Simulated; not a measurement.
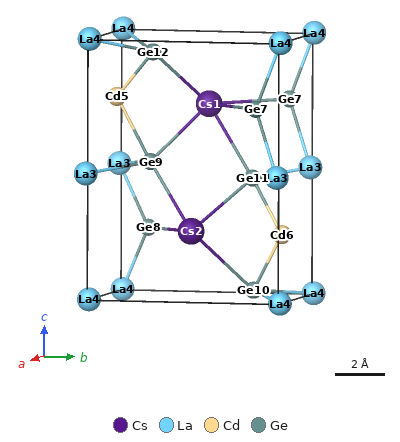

**Figure 1.** The structure as given in the input (ball-and-stick view of the cell of the calculation, set on other vectors, seen slightly off an axis; atoms are numbered from 1 in the order of the input).

CsLaCdGe₃: density-of-states calculation

CsLaCdGe₃ (12 atoms in the cell), computed with DFT with r2SCAN, PAW plane waves, no spin polarisation.

The structure is a generated one, with these elements put on the sites of a known structure type; it need not be a known phase. Figures and captions count atoms from 1; the log counts them from 0 in places.

### The input
```yaml
crystal:
  lattice:
    - [4.16568044, -0.00720679, 0.01693625]
    - [2.09581184, -7.60941178, 0.06501889]
    - [-0.04442267, 0.08239775, -10.77312238]
  atoms:
    - { symbol: Cs, position: [0.743148, 0.502255, 0.732487] }
    - { symbol: Cs, position: [0.275099, 0.50347, 0.264186] }
    - { symbol: La, position: [0.053181, 0.999107, 0.488402] }
    - { symbol: La, position: [0.951257, 0.999769, 0.001288] }
    - { symbol: Cd, position: [0.48284, 0.07431, 0.765718] }
    - { symbol: Cd, position: [0.561365, 0.92795, 0.246607] }
    - { symbol: Ge, position: [0.079932, 0.871146, 0.745304] }
    - { symbol: Ge, position: [0.919838, 0.1554, 0.245568] }
    - { symbol: Ge, position: [0.322193, 0.254245, 0.519655] }
    - { symbol: Ge, position: [0.639685, 0.764894, 0.027381] }
    - { symbol: Ge, position: [0.560881, 0.739916, 0.453335] }
    - { symbol: Ge, position: [0.371001, 0.278689, 0.943966] }
kpoints:
  mp_grid: { grid: [5, 3, 2], shift: [0.0, 0.5, 0.5] }
magnetization:
  spin_polarized: false
scf:
  occupations: { method: fermi_dirac }
  lower_state_search: "off"
  max_iter: 200
hamiltonian:
  pseudopotentials: { kind: paw }
  xc: r2scan
basis:
  ecutwfc: 500
  fft_grid_basis: typed
output:
  forces: true
  stress: true
  eigenvalues: true
  bader: true
  populations: true
  elf: true
  write_potential: true
  volumetric_format: npy
  dos:
    e_range: [-12, 8]
    de: 0.05
    projected: { site_lists: { Cd: [Cd], Cs: [Cs], Ge: [Ge], La: [La] } }
  write_density: true
checkpoint:
  read: saved_state
```

Launch command:
```bash
dft run input.yaml --threads 1 --pin off --max-ram 2560MiB --backend cpu --events-out ev --progress --plain --runs-dir out
```

### What the program printed
```
La: projections on atomic orbitals take those of the free atom [Kr 4d10] 4f0 5s2 5p6 5d1 6s2, of charge +0.00 (hamiltonian.pseudopotentials.projection_atoms); the dataset's partial waves leave at most 1.9e-5 of an orbital's norm unspanned inside its sphere
Engine: dft, x86_64-unknown-linux-gnu
Pseudopotentials: kind: paw
Pseudopotential: Cs, paw, valence charge 9, recommended cutoff 500 eV (meta_gga), Cs.paw
Pseudopotential: La, paw, valence charge 11, recommended cutoff 500 eV (meta_gga), La.paw
Pseudopotential: Cd, paw, valence charge 20, recommended cutoff 500 eV (meta_gga), Cd.paw
Pseudopotential: Ge, paw, valence charge 14, recommended cutoff 500 eV (meta_gga), Ge.paw
Functional definition: r2SCAN
  parameter k0 = 0.174
  parameter k1 = 0.065
  parameter a1 = 4.9479
  exchange = r2scan_x(k0 = k0, k1 = k1, a1 = a1)
  correlation = r2scan_c
Crystal: 12 atoms, lattice volume = 341.303 Å³
Basis set: ecut = 500 eV, 8675 PW (Γ), exchange–correlation on 128×240×320 points (64 copies of the dense FFT grid, shifted against one another)
Bands: 99, of which v1, the nominal top of the filled ones, is band 82 counted from 1 (81 counted from 0)
Symmetry: 1 space group operations
Space group: P1 (ITA 1), of the structure as read, at distance tolerance 7.0e-5 Å
k-points: 15 of 30 (time reversal used)
Non-local potential: Cs, projectors of the file, l = 0: 3, l = 1: 2, l = 2: 2, l = 3: 2
Non-local potential: La, projectors of the file, l = 0: 3, l = 1: 2, l = 2: 2, l = 3: 3
Non-local potential: Cd, projectors of the file, l = 0: 3, l = 1: 2, l = 2: 2, l = 3: 1
Non-local potential: Ge, projectors of the file, l = 0: 2, l = 1: 2, l = 2: 3, l = 3: 1
PAW form: soft (Blöchl's): semilocal exchange-correlation on the pseudo side does not see the compensation charge
PAW frozen core: Cs, regenerated for the run's functional (the file was generated under x = pbe(κ = 0.804, μ = 0.2195149727645171), c = pbe(β = 0.06672455060314922))
PAW frozen core: La, regenerated for the run's functional (the file was generated under x = pbe(κ = 0.804, μ = 0.2195149727645171), c = pbe(β = 0.06672455060314922))
PAW frozen core: Cd, regenerated for the run's functional (the file was generated under x = pbe(κ = 0.804, μ = 0.2195149727645171), c = pbe(β = 0.06672455060314922))
PAW frozen core: Ge, regenerated for the run's functional (the file was generated under x = pbe(κ = 0.804, μ = 0.2195149727645171), c = pbe(β = 0.06672455060314922))
PAW one-centre angular grid: Cs, 302 points (default); XC on 160 Gauss nodes
PAW one-centre angular grid: La, 974 points (default); XC on 160 Gauss nodes
PAW one-centre angular grid: Cd, 590 points (default); XC on 160 Gauss nodes
PAW one-centre angular grid: Ge, 590 points (default); XC on 160 Gauss nodes
Initial density: read from a saved state, or passed on in memory by an earlier SCF of this step, an earlier step, the calling program or the single point that the run made first
Initial wavefunctions: pseudopotential atomic-orbital guess
Functional: x = r2scan, c = r2scan; τ floored in thin density (d = 2e-4 eV/Å³)
iter 1 solved again at ethr=1.17e-6 eV; its pass at ethr=3.10e-3 eV (dr2=1.92e-3 eV) is discarded
SCF iter   1: F=-66250.591687 eV  HF=-66250.585470 eV  |F-HF|=6.22e-3  |Δ(HF+E_count)|=         —  Δρ=6.03e-4  dr2=9.07e-4  dr2_τ=3.48e-4  ethr=1.17e-6  ⟨swp⟩=3.0  Hψ=9133  notcnv=0
preconditioner: auto → LDOS  [metal: Δε(μ)=0.034 eV  Ē_g=10.067 eV  σ=0.100 eV  W_gap=0.09  n_scr=82 (ndim 8)  ℏωp=18.0 eV  f_vac=0.017  D(μ)=10.59/eV (n_scr^D=80)  β→1.0]
SCF iter   2: F=-66250.592226 eV  HF=-66250.592304 eV  |F-HF|=7.77e-5  |Δ(HF+E_count)|=   6.83e-3  Δρ=1.88e-4  dr2=1.56e-4  dr2_τ=6.25e-6  ethr=5.53e-7  ⟨swp⟩=2.0  Hψ=2721  notcnv=0
SCF iter   3: F=-66250.592293 eV  HF=-66250.592309 eV  |F-HF|=1.59e-5  |Δ(HF+E_count)|=   4.89e-6  Δρ=7.74e-5  dr2=2.74e-5  dr2_τ=8.44e-7  ethr=9.50e-8  ⟨swp⟩=2.0  Hψ=2650  notcnv=0
SCF iter   4: F=-66250.592250 eV  HF=-66250.592251 eV  |F-HF|=9.30e-7  |Δ(HF+E_count)|=   5.75e-5  Δρ=2.75e-5  dr2=4.43e-6  dr2_τ=6.16e-8  ethr=1.67e-8  ⟨swp⟩=2.3  Hψ=2592  notcnv=0
SCF iter   5: F=-66250.592252 eV  HF=-66250.592252 eV  |F-HF|=6.03e-8  |Δ(HF+E_count)|=   9.58e-7  Δρ=8.72e-6  dr2=4.20e-7  dr2_τ=8.10e-9  ethr=2.70e-9  ⟨swp⟩=2.3  Hψ=2626  notcnv=0
SCF iter   6: F=-66250.592252 eV  HF=-66250.592252 eV  |F-HF|=2.86e-8  |Δ(HF+E_count)|=   1.77e-7  Δρ=2.76e-6  dr2=2.66e-8  dr2_τ=1.65e-9  ethr=6.10e-11  ⟨swp⟩=11.6  Hψ=12303  notcnv=0
SCF 1 converged in 6 iterations: F = -66250.592252 eV  dr2 = 2.66e-8
  greatest PAW one-centre occupation: 1.001 electrons in one spin orbital (limit 2), on the Cd atom at site 4 (counted from 0), in its partial waves of l = 0
```

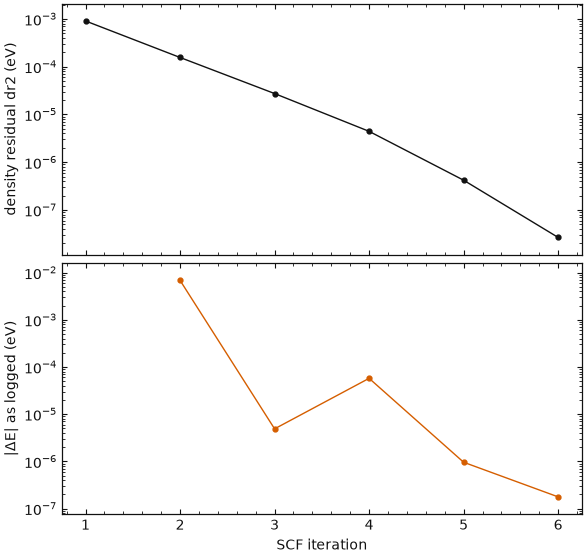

**Figure 2.** Convergence of the self-consistent field: density residual dr2 and size of the energy change against the SCF iteration. The residual falls at every step.

```
SCF converged after 6 iterations
Free energy (F): -66250.592252 eV
Harris-Foulkes:  -66250.592252 eV  (|F-HF|=2.86e-8)
Internal energy: -66250.252454 eV  (E = F + TS)
E sigma→0 (E₀):  -66250.422353 eV
Entropy (-TS):   -0.339799 eV (-28.317 meV/atom)
Fermi energy:    8.807536 eV
--- Per-component energies (eV) ---
  E_band       = -2089.732487
  E_kinetic    = 2365.742539
  E_local      = -26880.974437  (includes V_loc(G=0)·N_el)
  E_nonlocal   = 2811.091956
  E_hartree    = 12113.462510
  E_xc         = -1350.256996
  E_vxc        = -1511.054631  (∫ρ·V_xc dr)
  E_paw        = -41450.723356  (= ΣΔE_a)
  E_vpaw       = -3190.899090  (= ΣTr[D̂ρ^β])
  E_aug_tail   = 0.000105  (compensation charges beyond the density's cutoff)
  E_vtau       = 89.437109  (kinetic-family band-sum trace: ∫τ·v_τ [+ j·A + Jᵃ·Aᵃ] dr)
  E_ewald      = -13851.187422
  E_core_change = -7.407353  (= ΣΔE_core)
  E_smearing   = -0.339799  (= −TS)
  E_closure    = 0.000000  (closes the sum)
  Σ components = -66250.592252   (vs F -66250.592252, Δ=0.00e0)
--- Forces (eV/Å), atoms counted from 1 ---
  atom   1  Cs     0.03668021    -0.20318279    -0.09141459
  atom   2  Cs    -0.44861406     0.06048041     0.89664053
  atom   3  La    -4.19114196    -0.00462272    -0.85833149
  atom   4  La     3.03366983    -1.70210173     0.25043166
  atom   5  Cd    -0.50440972     0.11277315     1.78166812
  atom   6  Cd    -0.50589969     0.13929318    -0.22881909
  atom   7  Ge     0.10398791     0.42272282     0.14751670
  atom   8  Ge     0.48106419    -0.30078840    -0.16083709
  atom   9  Ge     2.04207536    -1.31845289    -0.25133210
  atom  10  Ge    -1.82690358     2.20185124    -0.02586781
  atom  11  Ge     2.43828119     1.43102914    -0.16783786
  atom  12  Ge    -0.65876012    -0.83896794    -1.29181745
  max |Σ_I F_I| component: 3.35e-5 eV/Å
--- Stress (GPa, compression-positive) ---
        8.283137      -0.896283      -0.024153
       -0.896283      10.093900       1.178567
       -0.024153       1.178567       5.965597
  P = ⅓ Tr σ = 8.1142 GPa (81.142 kbar)
--- Band table (eV; the first three rows and the last of 15) ---
  k-point 0: bands = ["-96.9195", "-96.7747", "-57.0693", "-57.0386", "-57.0197", "-56.9061", "-56.8990", "-56.8910", "-23.9709", "-23.9569", "-16.0870", "-16.0501", "-16.0257", "-16.0016", "-15.9990", "-15.9971", "-15.9911", "-15.9903", "-15.9887", "-15.9822", "-15.9769", "-15.9719", "-15.9684", "-15.9663", "-15.9601", "-15.9574", "-15.9543", "-15.9210", "-15.9185", "-15.9141", "-15.9063", "-15.9028", "-15.8939", "-15.8919", "-15.8897", "-15.8863", "-15.8405", "-15.8333", "-15.8311", "-15.8190", "-13.5338", "-13.5280", "-7.9101", "-7.7882", "-7.7187", "-7.5670", "-7.3911", "-7.3452", "-1.1784", "-1.0974", "-0.9639", "-0.7889", "-0.6036", "-0.4688", "-0.4316", "-0.3390", "-0.2785", "-0.2602", "-0.2397", "-0.1871", "-0.1515", "-0.1210", "0.1112", "0.2353", "0.2482", "0.6379", "1.4451", "1.5716", "1.9865", "2.1341", "5.3486", "5.9633", "6.7209", "6.8031", "7.3287", "7.5725", "8.0828", "8.2784", "8.4113", "8.6421", "8.7176", "8.9756", "9.0464", "9.3102", "9.6296", "9.8331", "10.0001", "10.3191", "11.4322", "11.7312", "11.8434", "12.0417", "12.0876", "12.1603", "12.2271", "12.2606", "12.3285", "12.3696", "12.4216"]
  k-point 1: bands = ["-96.9195", "-96.7747", "-57.0693", "-57.0386", "-57.0197", "-56.9061", "-56.8990", "-56.8910", "-23.9709", "-23.9569", "-16.0870", "-16.0501", "-16.0257", "-16.0016", "-15.9990", "-15.9971", "-15.9911", "-15.9902", "-15.9887", "-15.9822", "-15.9769", "-15.9719", "-15.9684", "-15.9663", "-15.9601", "-15.9574", "-15.9543", "-15.9210", "-15.9185", "-15.9141", "-15.9063", "-15.9028", "-15.8939", "-15.8919", "-15.8897", "-15.8863", "-15.8405", "-15.8333", "-15.8311", "-15.8190", "-13.5337", "-13.5280", "-7.9100", "-7.7884", "-7.7186", "-7.5670", "-7.3911", "-7.3452", "-1.1737", "-1.0803", "-0.9757", "-0.8174", "-0.5863", "-0.4698", "-0.4408", "-0.3231", "-0.2969", "-0.2661", "-0.2533", "-0.1694", "-0.1430", "-0.1173", "0.1179", "0.2347", "0.2466", "0.6502", "1.3878", "1.6224", "1.9725", "2.1421", "5.3031", "6.0352", "6.6418", "6.8829", "7.2929", "7.6530", "7.9864", "8.2791", "8.4392", "8.5998", "8.7716", "8.9322", "9.0890", "9.3183", "9.5519", "9.9088", "9.9676", "10.3067", "11.4328", "11.7305", "11.8715", "11.9961", "12.0873", "12.1676", "12.2271", "12.2660", "12.3320", "12.3718", "12.4234"]
  k-point 2: bands = ["-96.9195", "-96.7747", "-57.0693", "-57.0386", "-57.0197", "-56.9061", "-56.8990", "-56.8910", "-23.9709", "-23.9569", "-16.0869", "-16.0501", "-16.0257", "-16.0016", "-15.9990", "-15.9972", "-15.9911", "-15.9902", "-15.9887", "-15.9822", "-15.9769", "-15.9718", "-15.9685", "-15.9663", "-15.9600", "-15.9573", "-15.9544", "-15.9210", "-15.9185", "-15.9141", "-15.9063", "-15.9029", "-15.8937", "-15.8918", "-15.8899", "-15.8863", "-15.8405", "-15.8333", "-15.8311", "-15.8190", "-13.5339", "-13.5278", "-7.9095", "-7.7891", "-7.7195", "-7.5675", "-7.3912", "-7.3453", "-1.3536", "-1.0668", "-1.0294", "-0.7334", "-0.6803", "-0.4951", "-0.4601", "-0.3174", "-0.2639", "-0.2419", "-0.2095", "-0.1567", "-0.1238", "-0.0879", "0.2031", "0.2326", "0.6410", "0.9514", "1.3147", "1.4043", "1.5064", "2.1626", "5.1967", "5.8164", "7.0441", "7.1978", "7.3065", "7.4500", "7.8765", "8.3083", "8.4094", "8.7325", "8.8522", "8.9957", "9.1440", "9.2703", "9.4444", "9.6558", "10.1133", "10.1632", "11.3145", "11.4389", "11.6418", "11.9294", "12.1410", "12.2104", "12.2376", "12.2848", "12.3209", "12.3728", "12.3921"]
  k-point 14: bands = ["-96.9195", "-96.7747", "-57.0693", "-57.0389", "-57.0197", "-56.9061", "-56.8992", "-56.8910", "-23.9464", "-23.9332", "-16.0861", "-16.0503", "-16.0231", "-16.0029", "-15.9999", "-15.9945", "-15.9923", "-15.9893", "-15.9864", "-15.9807", "-15.9771", "-15.9722", "-15.9678", "-15.9667", "-15.9584", "-15.9538", "-15.9518", "-15.9194", "-15.9166", "-15.9129", "-15.9042", "-15.9029", "-15.8942", "-15.8916", "-15.8873", "-15.8862", "-15.8396", "-15.8315", "-15.8313", "-15.8197", "-13.4641", "-13.4612", "-7.9685", "-7.8841", "-7.7669", "-7.6586", "-7.5479", "-7.5242", "-1.1511", "-1.0187", "-0.9691", "-0.6722", "-0.6464", "-0.5285", "-0.4598", "-0.3924", "-0.3324", "-0.2733", "-0.2190", "-0.1791", "-0.1523", "-0.0963", "-0.0460", "-0.0252", "1.1785", "1.2653", "1.5035", "1.7406", "1.9434", "2.0029", "4.4913", "5.2177", "6.6617", "6.8927", "7.0774", "7.2809", "7.4234", "7.6825", "7.8049", "7.9856", "8.2538", "8.3893", "8.7629", "9.0798", "9.3682", "9.6358", "9.6647", "9.9115", "11.4897", "11.7394", "11.8500", "12.0000", "12.0743", "12.1097", "12.2723", "12.3324", "12.3697", "12.4153", "12.4607"]
--- Löwdin populations: 12 sites ---
  site symbol       q [e]
     0     Cs      8.2025
     1     Cs      8.1887
     2     La     11.4138
     3     La     11.3870
     4     Cd     18.7024
     5     Cd     18.7089
     6     Ge     14.5868
     7     Ge     14.5320
     8     Ge     14.3143
     9     Ge     14.3251
    10     Ge     14.4311
    11     Ge     14.4977
  spilling = 0.004328 (of n_electrons = 164.000000)
--- Bader charges: 12 sites ---
  site symbol  charge [e]  shift [e]
     0     Cs      0.6508     0.0000
     1     Cs      0.6348     0.0000
     2     La      0.9838     0.0009
     3     La      1.0487     0.0004
     4     Cd     -0.1296     0.0006
     5     Cd     -0.0985     0.0002
     6     Ge     -0.4734     0.0002
     7     Ge     -0.5102     0.0001
     8     Ge     -0.5391     0.0004
     9     Ge     -0.5420     0.0004
    10     Ge     -0.5532     0.0004
    11     Ge     -0.4721     0.0004
  estimated error of the sums over rays = 7.1e-4 e
```

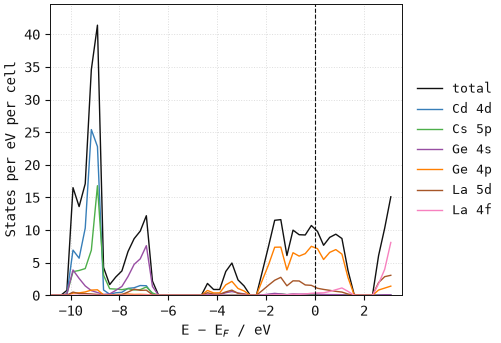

**Figure 3.** Density of states (projected on Löwdin-orthogonalised atomic shells), with energies from the Fermi level. There are states at the Fermi level: a metal at this level of theory.

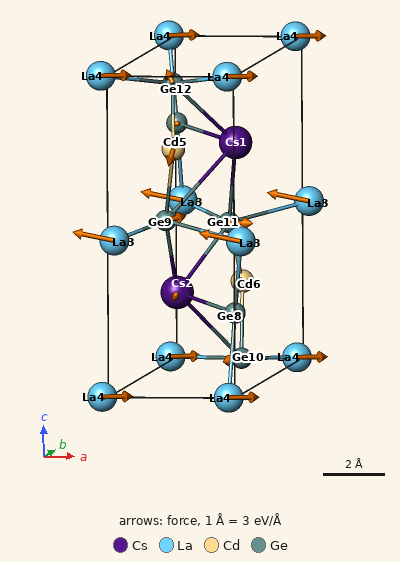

**Figure 4.** Forces on the atoms as orange arrows (ball-and-stick view of the cell of the calculation, seen slightly off an axis; atoms are numbered from 1 in the order of the input); the smallest are left out. The largest act on La3 (4.28 eV/Å); La4 (3.49 eV/Å); Ge10 (2.86 eV/Å); Ge11 (2.83 eV/Å), among others. The geometry is not a stationary point of this energy.

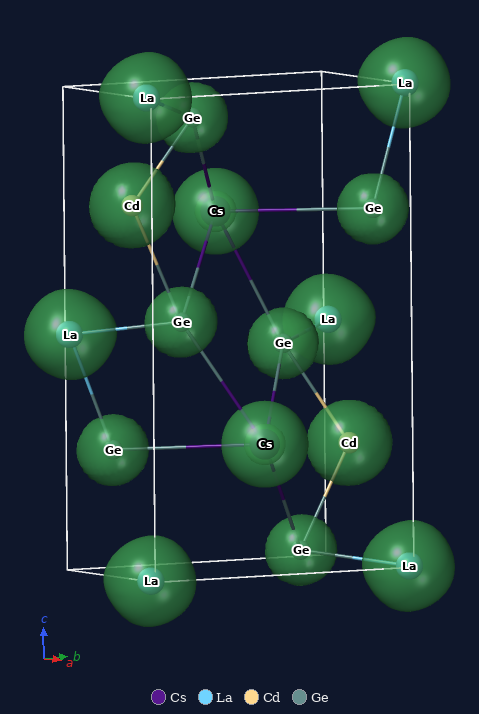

**Figure 5.** Isosurface of the valence electron density at 0.8 e/Å³ (green), seen at an oblique angle. Sticks mark near contacts. The outline is the cell set on symmetry axes. At this value the density breaks into separate islands; it holds about 70 % of the electrons treated as valence (semicore included). It is pinched off along the Cd–Ge (2.45 Å), La–Ge (2.54 Å), Cs–Ge (3.17 Å) and Cd–Ge (2.58 Å) contacts. On the grid the lowest density along these lines, outside the cores, is 0.47 e/Å³ (Cd–Ge, 2.45 Å), 0.5 e/Å³ (La–Ge, 2.54 Å), 0.15 e/Å³ (Cs–Ge, 3.17 Å) and 0.37 e/Å³ (Cd–Ge, 2.58 Å). In a PAW calculation such maps are meaningful between the atoms, not at the nuclei.

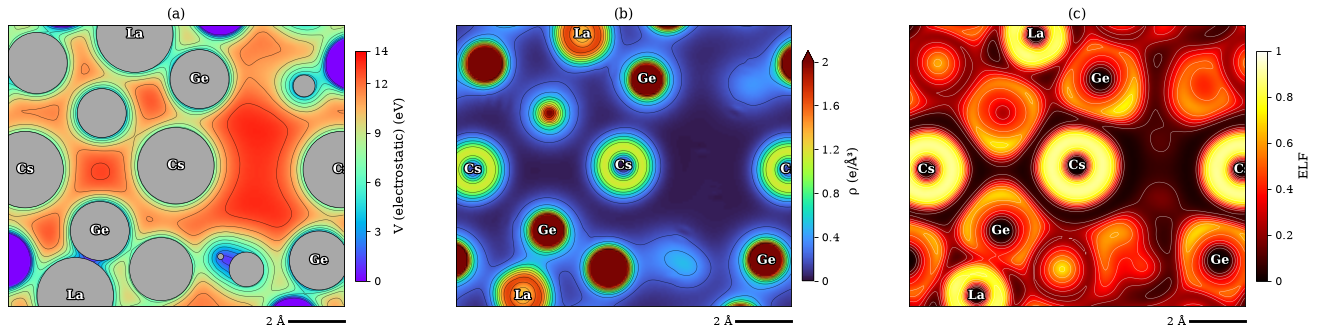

**Figure 6.** (a) electrostatic potential (local pseudopotential plus Hartree) felt by an electron; (b) valence electron density; (c) ELF on the (111) plane of the conventional cell. Grey discs, where drawn, cover atomic cores. Atoms in the plane: Cs, La and Ge. La–Ge (2.54 Å): the density is about 0.54 e/Å³ at the midpoint; the ELF is about 0.45 at the midpoint; no localised pair between them. Away from the nuclei the density in this plane falls to 0.02 e/Å³ at its lowest. The strong features right at Cs and La lie inside the PAW spheres (semicore, d or f shells) and say nothing about bonding. Outside the cores the potential energy rises away from the atoms and is highest about 2.2 Å from the nearest atoms; outside the discs it spans about 13 eV, and its zero is arbitrary.

### Summary

```csv
quantity,value
outcome,converged
space group (tolerance 0.01 Å),P1 (1)
electrons treated,164
free energy,−66250.5923 eV
Fermi energy,8.808 eV
pressure,8.11 GPa
electronic character,metal
largest force (length of the vector),4.278 eV/Å
hardware,"1 thread of an x86-64 CPU, shared host"
wall time,7 min
peak memory,1.5 GiB
```

### Notes

The cell is under a pressure of 8.1 GPa at this level, so it is not at its equilibrium volume.
